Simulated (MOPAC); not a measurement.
**Geometry relaxation of SiH2Cl (charge −1)**

- system: SiH2Cl, charge −1, multiplicity 3, SMILES [SiH2-]Cl
- method: PM6-D3, unrestricted, dispersion D3, COSMO solvent water (MOPAC 23.2.5)

The geometry was optimised with PM6-D3.

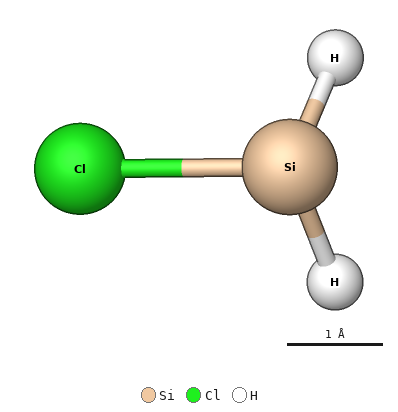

Figure 1. The starting structure (ball-and-stick view, seen on its broad side).

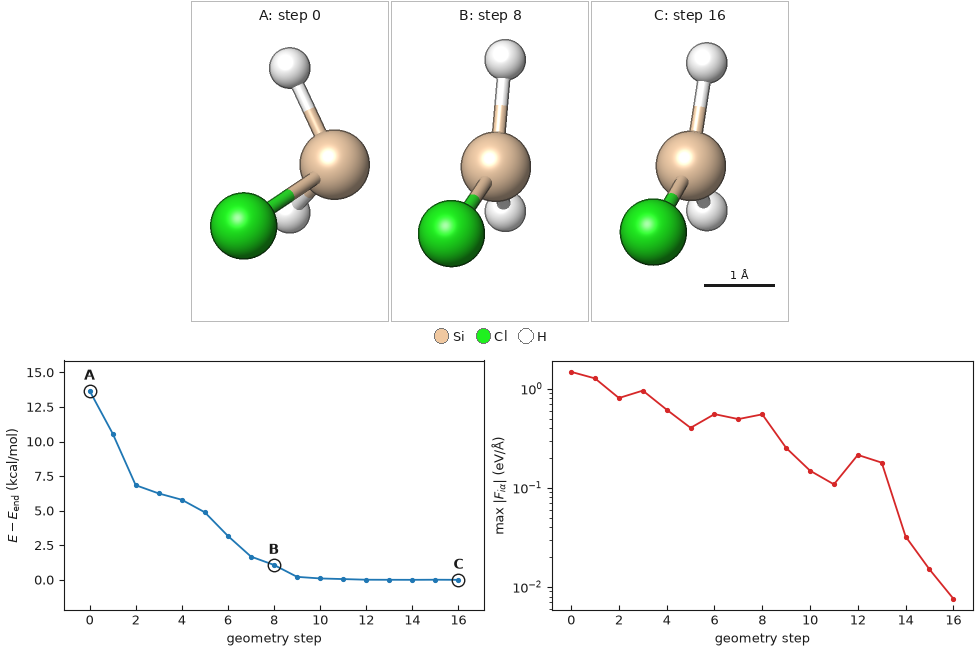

Figure 2. Frames of the relaxation (ball-and-stick view, seen at an oblique angle) above the curves, on which the letters mark them (steps are counted from 0).

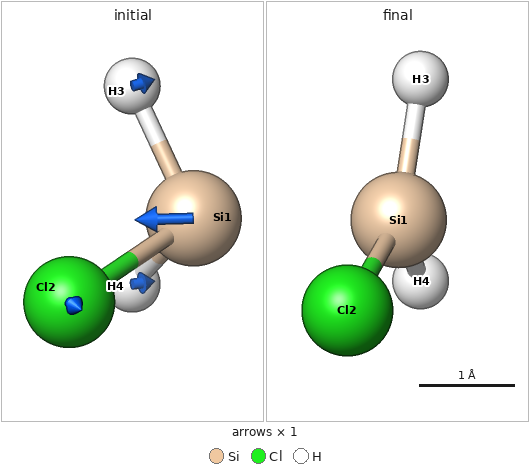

Figure 3. Before (left) and after (right) the relaxation, at one scale (ball-and-stick view, seen at an oblique angle). The blue arrows give the displacements, at true length. Over 16 geometry steps the energy falls by 13.7 kcal/mol. The largest force component goes from 1.5 to 0.0076 eV/Å. The largest move after the best rigid fit is that of Si1, 0.63 Å. Largest moves by element: Si 0.63 Å, H 0.27 Å, Cl 0.24 Å. Distances before and after: Si1–Cl2 2.286 → 2.103 Å, Si1–H3 1.537 → 1.514 Å. Among the angles that change: Cl2–Si1–H4 98.9° → 127.5°, Cl2–Si1–H3 99.0° → 127.2°, H3–Si1–H4 100.4° → 105.3°. (Atoms are counted from 1 in the order of the input.)

These pictures come from the run below.

**Input (calc.mop)**
```
PM6-D3 GNORM=0.5 CHARGE=-1 UHF EPS=78.4 TRIPLET CYCLES=200 AUX(PRECISION=6) T=10M THREADS=1
ClH2Si

Si -0.422343 1 0.387173 1 0.240050 1
Cl 1.806059 1 -0.047742 1 -0.022724 1
H -0.961106 1 -1.048090 1 0.126817 1
H -0.729655 1 0.911555 1 -1.172147 1
```

Launch command:
```bash
mopac calc.mop
```

**The program's output**
```
MOPAC v23.2.5
PM6-D3 CALCULATION RESULTS

 *  PM6-D3     - CORRECT DISPERSION USING D3 METHOD
 *  TRIPLET    - SPIN STATE DEFINED AS A TRIPLET
 *  UHF        - UNRESTRICTED HARTREE-FOCK CALCULATION
 *
 *
 *
 *                 CHARGE ON SYSTEM = -1
 *
 *
 *
 *  EPS=78.4   - USE COSMO IMPLICIT SOLVATION MODEL
 *  THREADS=1  - MULTI-THREADING NOT USED
 *  CYCLES=    - DO A MAXIMUM OF 200 STEPS
 *  GNORM      - EXIT WHEN GRADIENT NORM DROPS BELOW 0.500
 *  AUX        - OUTPUT AUXILIARY INFORMATION
PM6-D3 GNORM=0.5 CHARGE=-1 UHF EPS=78.4 TRIPLET CYCLES=200 AUX(PRECISION=6) T=10M THREADS=1
 ClH2Si

   ATOM   CHEMICAL          X               Y               Z
  NUMBER   SYMBOL      (ANGSTROMS)     (ANGSTROMS)     (ANGSTROMS)

     1      Si         -0.42234300  *   0.38717300  *   0.24005000  *
     2      Cl          1.80605900  *  -0.04774200  *  -0.02272400  *
     3       H         -0.96110600  *  -1.04809000  *   0.12681700  *
     4       H         -0.72965500  *   0.91155500  *  -1.17214700  *

          CARTESIAN COORDINATES

    NO.       ATOM           X           Y           Z

     1        Si         -0.4223      0.3872      0.2401
     2        Cl          1.8061     -0.0477     -0.0227
     3         H         -0.9611     -1.0481      0.1268
     4         H         -0.7297      0.9116     -1.1721

           Empirical Formula: H2 Si Cl  =     4 atoms

      MOLECULAR POINT GROUP   :   Cs

 TRIPLET STATE CALCULATION

          UHF CALCULATION, NO. OF ALPHA ELECTRONS =    8
                           NO. OF BETA  ELECTRONS =    6

          Geometry optimization using EF

          DIAGONAL MATRIX USED AS START HESSIAN

 CYCLE:     1 TIME:   0.008 TIME LEFT: 10.00M  GRAD.:    56.191 HEAT: -79.59989
 CYCLE:     2 TIME:   0.004 TIME LEFT: 10.00M  GRAD.:    51.032 HEAT: -82.69197
 CYCLE:     3 TIME:   0.008 TIME LEFT: 10.00M  GRAD.:    27.936 HEAT: -86.42977
 CYCLE:     4 TIME:   0.004 TIME LEFT: 10.00M  GRAD.:    26.223 HEAT: -87.02672
 CYCLE:     5 TIME:   0.004 TIME LEFT: 10.00M  GRAD.:    18.925 HEAT: -87.48223
 CYCLE:     6 TIME:   0.004 TIME LEFT: 10.00M  GRAD.:    16.114 HEAT: -88.39245
 CYCLE:     7 TIME:   0.004 TIME LEFT: 10.00M  GRAD.:    19.536 HEAT: -90.09907
 CYCLE:     8 TIME:   0.008 TIME LEFT: 10.00M  GRAD.:    20.582 HEAT: -91.59224
 CYCLE:     9 TIME:   0.004 TIME LEFT: 10.00M  GRAD.:    28.619 HEAT: -92.19741
 CYCLE:    10 TIME:   0.004 TIME LEFT: 10.00M  GRAD.:    10.982 HEAT: -93.05738
 CYCLE:    11 TIME:   0.004 TIME LEFT: 10.00M  GRAD.:     5.404 HEAT: -93.17245
 CYCLE:    12 TIME:   0.004 TIME LEFT: 10.00M  GRAD.:     4.516 HEAT: -93.21820
 CYCLE:    13 TIME:   0.004 TIME LEFT: 10.00M  GRAD.:     6.041 HEAT: -93.26502
 CYCLE:    14 TIME:   0.004 TIME LEFT: 10.00M  GRAD.:     5.002 HEAT: -93.26911
 CYCLE:    15 TIME:   0.008 TIME LEFT: 10.00M  GRAD.:     1.124 HEAT: -93.27279
 CYCLE:    16 TIME:   0.004 TIME LEFT: 10.00M  GRAD.:     0.533 HEAT: -93.26530
 CYCLE:    17 TIME:   0.004 TIME LEFT: 10.00M  GRAD.:     0.317 HEAT: -93.27239

     GRADIENT =  0.31689 IS LESS THAN CUTOFF =  0.50000

 -------------------------------------------------------------------------------
 PM6-D3 GNORM=0.5 CHARGE=-1 UHF EPS=78.4 TRIPLET CYCLES=200 AUX(PRECISION=6) T=10M THREADS=1
 ClH2Si

     GEOMETRY OPTIMISED USING EIGENVECTOR FOLLOWING (EF).
     SCF FIELD WAS ACHIEVED

                              PM6-D3 CALCULATION

          FINAL HEAT OF FORMATION =        -93.27240 KCAL/MOL =    -390.25172 KJ/MOL
          VAN DER WAALS AREA      =         96.81 SQUARE ANGSTROMS

          DIELECTRIC ENERGY       =         -2.89401 EV
          COSMO AREA              =         96.81 SQUARE ANGSTROMS
          COSMO VOLUME            =         83.79 CUBIC ANGSTROMS

          GRADIENT NORM           =          0.31689          =       0.15844 PER ATOM
          IONIZATION POTENTIAL    =          7.433387 EV
          ALPHA SOMO LUMO (EV)    =         -7.433  0.667
          BETA  SOMO LUMO (EV)    =        -11.227 -1.800
          NO. OF ALPHA ELECTRONS  =          8
          NO. OF BETA  ELECTRONS  =          6
          MOLECULAR WEIGHT        =         65.5543         POINT GROUP:  C2v

          MOLECULAR DIMENSIONS (Angstroms)

            Atom       Atom       Distance
            H     4   Cl     2     3.25461
            H     3    H     4     2.23556
            H     3   Si     1     0.00433

          SCF CALCULATIONS        =         21

          WALL-CLOCK TIME         =      0.090 SECONDS
          COMPUTATION TIME        =      0.066 SECONDS

   ATOM   CHEMICAL          X               Y               Z
  NUMBER   SYMBOL      (ANGSTROMS)     (ANGSTROMS)     (ANGSTROMS)

     1      Si         -0.28682295  *   0.19914219  *  -0.02176750  *
     2      Cl          1.80534914  *   0.00236168  *   0.05378301  *
     3       H         -1.31538485  *  -0.72310506  *   0.59862434  *
     4       H         -1.08654457  *   1.28198264  *  -0.71563367  *

                             CARTESIAN COORDINATES

   1   Si       -0.286822955     0.199142187    -0.021767501
   2   Cl        1.805349138     0.002361678     0.053783011
   3    H       -1.315384849    -0.723105059     0.598624343
   4    H       -1.086544575     1.281982636    -0.715633671

           Empirical Formula: H2 Si Cl  =     4 atoms

      MOLECULAR POINT GROUP   :   C2v

          ALPHA EIGENVALUES
 -27.84596 -19.37391 -13.94360 -12.95231 -12.60947 -11.51562  -8.05369  -7.43339
   0.66656   0.67235   1.93359   2.19631   2.79062   3.60687   4.33116  93.00180
  93.02576  93.04671  93.15693  93.15720

           BETA EIGENVALUES
 -26.34967 -18.16820 -13.28758 -12.72393 -12.15182 -11.22659  -1.80019  -1.32950
   1.06147   1.18890   2.30490   2.67170   3.25218   3.92374   4.50992  93.26960
  93.27319  93.37318  93.41929  93.45186

              NET ATOMIC CHARGES AND DIPOLE CONTRIBUTIONS

  ATOM NO.   TYPE          CHARGE      No. of ELECS.   s-Pop       p-Pop       d-Pop
    1         Si          -0.812083        4.8121     1.51433     2.92262     0.37514
    2         Cl          -0.449924        7.4499     1.99435     5.45441     0.00117
    3          H           0.130667        0.8693     0.86933
    4          H           0.131340        0.8687     0.86866
 DIPOLE           X         Y         Z       TOTAL
 POINT-CHG.    -0.372     0.030    -0.021     0.373
 HYBRID         1.051    -0.095     0.041     1.056
 SUM            0.679    -0.065     0.020     0.683

          ATOMIC ORBITAL ELECTRON POPULATIONS

     Atom    s        px        py        pz      x^2-y^2     xz        z^2       yz        xy
    1 Si   1.51433   0.96361   0.94741   1.01160   0.07818   0.07905   0.04630   0.03328   0.13831
    2 Cl   1.99435   1.61651   1.92016   1.91774   0.00067   0.00012   0.00024   0.00000   0.00014
    3  H   0.86933
    4  H   0.86866

                    (SZ)    =    1.000000
                    (S**2)  =    2.003826

          ATOMIC ORBITAL SPIN POPULATIONS

    Atom   Total    s     px     py     pz   x^2-y^2  xz     z^2    yz     xy
         Atomic
    1 Si  1.6407  0.237  0.351  0.291  0.659  0.033  0.008  0.038  0.017  0.007
    2 Cl  0.3208  0.003  0.256  0.020  0.041  0.000  0.000  0.000  0.000  0.000
    3  H  0.0191  0.019
    4  H  0.0194  0.019

 *                    *
 * JOB ENDED NORMALLY *
 *                    *

 TOTAL JOB TIME:             0.09 SECONDS

 == MOPAC DONE ==
```

**Trajectory as extended XYZ (Å, eV, eV/Å), 17 frames, from step=0 to step=16**
```
4
Properties=species:S:1:pos:R:3:forces:R:3 step=0 energy=-3.45178
Si   -0.4223    0.3872    0.2401    0.9084  -1.0821  -1.4787
Cl    1.8061   -0.0477   -0.0227   -0.7692   0.3316   0.3611
H    -0.9611   -1.0481    0.1268   -0.0734   0.3246   0.5898
H    -0.7297    0.9116   -1.1721   -0.0658   0.4259   0.5277
4
Properties=species:S:1:pos:R:3:forces:R:3 step=1 energy=-3.58586
Si   -0.3971    0.3682    0.1994    1.2695  -1.0468   0.1341
Cl    1.7847   -0.0413   -0.0148   -0.5999   0.2773   0.3042
H    -0.9653   -1.0240    0.1954   -0.2386  -0.0328   0.3548
H    -0.7320    0.9499   -1.0731   -0.4310   0.8023  -0.7931
4
Properties=species:S:1:pos:R:3:forces:R:3 step=2 energy=-3.74795
Si   -0.3360    0.3239    0.1669    0.8049   0.1399  -0.2357
Cl    1.7351   -0.0265   -0.0041    0.0913   0.1044   0.1871
H    -0.9807   -0.9877    0.2943   -0.5515  -0.4452   0.1418
H    -0.7449    1.0596   -1.0641   -0.3448   0.2008  -0.0932
4
Properties=species:S:1:pos:R:3:forces:R:3 step=3 energy=-3.77384
Si   -0.2908    0.3042    0.1384   -0.2639   0.0014  -0.1650
Cl    1.7026   -0.0179    0.0049    0.9565  -0.0479   0.1012
H    -1.0070   -0.9995    0.3639   -0.3524   0.1110  -0.0406
H    -0.7648    1.1240   -1.0363   -0.3402  -0.0644   0.1044
4
Properties=species:S:1:pos:R:3:forces:R:3 step=4 energy=-3.79359
Si   -0.3034    0.3081    0.1407    0.0790  -0.0957  -0.1313
Cl    1.7163   -0.0201    0.0041    0.6136   0.0049   0.1191
H    -1.0140   -0.9995    0.3567   -0.3416   0.0913  -0.0233
H    -0.7722    1.1165   -1.0366   -0.3510  -0.0005   0.0355
4
Properties=species:S:1:pos:R:3:forces:R:3 step=5 energy=-3.83306
Si   -0.3148    0.3047    0.1314    0.4026  -0.2010  -0.0782
Cl    1.7391   -0.0211    0.0071    0.2164   0.0553   0.1115
H    -1.0518   -0.9900    0.3725   -0.2824   0.1483  -0.0464
H    -0.8097    1.1309   -1.0214   -0.3366  -0.0025   0.0131
4
Properties=species:S:1:pos:R:3:forces:R:3 step=6 energy=-3.90706
Si   -0.3213    0.2845    0.0981    0.5536  -0.3132  -0.1526
Cl    1.7804   -0.0190    0.0181   -0.1764   0.0931   0.0975
H    -1.1569   -0.9493    0.4307   -0.1308   0.3381  -0.1009
H    -0.9148    1.1843   -0.9689   -0.2464  -0.1179   0.1561
4
Properties=species:S:1:pos:R:3:forces:R:3 step=7 energy=-3.97182
Si   -0.3156    0.2586    0.0603    0.1831  -0.3053  -0.2891
Cl    1.8111   -0.0144    0.0305   -0.3038   0.0903   0.0733
H    -1.2619   -0.8883    0.4893    0.1281   0.4935  -0.1367
H    -1.0227    1.2330   -0.9015   -0.0074  -0.2785   0.3525
4
Properties=species:S:1:pos:R:3:forces:R:3 step=8 energy=-3.99806
Si   -0.3033    0.2249    0.0136   -0.5509  -0.1063  -0.2631
Cl    1.8381   -0.0075    0.0453   -0.3562   0.0726   0.0295
H    -1.3702   -0.7897    0.5485    0.4977   0.4676  -0.1778
H    -1.1390    1.2709   -0.8024    0.4094  -0.4339   0.4114
4
Properties=species:S:1:pos:R:3:forces:R:3 step=9 energy=-4.03535
Si   -0.3005    0.2312    0.0262    0.0229  -0.1011  -0.2526
Cl    1.8208   -0.0078    0.0410   -0.2352   0.0720   0.0435
H    -1.3249   -0.7871    0.5166    0.0942   0.1376   0.0194
H    -1.0964    1.2367   -0.8110    0.1180  -0.1085   0.1897
4
Properties=species:S:1:pos:R:3:forces:R:3 step=10 energy=-4.04034
Si   -0.2903    0.2228    0.0145    0.0252  -0.0715  -0.1489
Cl    1.8123   -0.0048    0.0441   -0.1066   0.0434   0.0319
H    -1.3254   -0.7563    0.5268    0.0246  -0.0098   0.0745
H    -1.0995    1.2324   -0.7775    0.0569   0.0380   0.0425
4
Properties=species:S:1:pos:R:3:forces:R:3 step=11 energy=-4.04232
Si   -0.2830    0.2161    0.0041   -0.1084  -0.0753  -0.0930
Cl    1.8052   -0.0024    0.0468    0.0208   0.0263   0.0274
H    -1.3235   -0.7435    0.5447    0.0438  -0.0078   0.0566
H    -1.0973    1.2411   -0.7565    0.0438   0.0568   0.0090
4
Properties=species:S:1:pos:R:3:forces:R:3 step=12 energy=-4.04435
Si   -0.2794    0.2079   -0.0077   -0.2147  -0.0411  -0.0509
Cl    1.8013    0.0002    0.0499    0.1003   0.0121   0.0170
H    -1.3218   -0.7319    0.5679    0.0607   0.0071   0.0246
H    -1.0952    1.2574   -0.7361    0.0537   0.0218   0.0092
4
Properties=species:S:1:pos:R:3:forces:R:3 step=13 energy=-4.04453
Si   -0.2808    0.2027   -0.0155   -0.1794  -0.0110  -0.0334
Cl    1.8010    0.0016    0.0520    0.0991   0.0040   0.0132
H    -1.3177   -0.7269    0.5851    0.0404   0.0123   0.0063
H    -1.0902    1.2712   -0.7246    0.0398  -0.0053   0.0139
4
Properties=species:S:1:pos:R:3:forces:R:3 step=14 energy=-4.04469
Si   -0.2862    0.2018   -0.0175   -0.0161  -0.0156  -0.0323
Cl    1.8049    0.0016    0.0526    0.0155   0.0102   0.0109
H    -1.3155   -0.7270    0.5901   -0.0044  -0.0017   0.0155
H    -1.0873    1.2760   -0.7228    0.0050   0.0070   0.0059
4
Properties=species:S:1:pos:R:3:forces:R:3 step=15 energy=-4.04437
Si   -0.2871    0.2006   -0.0196    0.0048  -0.0098  -0.0150
Cl    1.8058    0.0019    0.0532   -0.0056   0.0072   0.0042
H    -1.3159   -0.7254    0.5944   -0.0025   0.0015   0.0076
H    -1.0873    1.2792   -0.7195    0.0033   0.0011   0.0033
4
Properties=species:S:1:pos:R:3:forces:R:3 step=16 energy=-4.04467
Si   -0.2868    0.1991   -0.0218   -0.0022  -0.0074  -0.0076
Cl    1.8053    0.0024    0.0538    0.0014   0.0058   0.0034
H    -1.3154   -0.7231    0.5986   -0.0013   0.0027   0.0031
H    -1.0865    1.2820   -0.7156    0.0020  -0.0011   0.0011
```

**Summary**

```tsv
quantity	value
outcome	converged
heat of formation	−93.27 kcal/mol
basis functions	20
largest force	0.011 eV/Å
⟨S²⟩	2.004
hardware	1 thread of Arm Neoverse V2, 24 GiB of memory available, shared host
peak memory	0.12 GiB
```

**Remarks**

MOPAC's energies along a path are heats of formation.
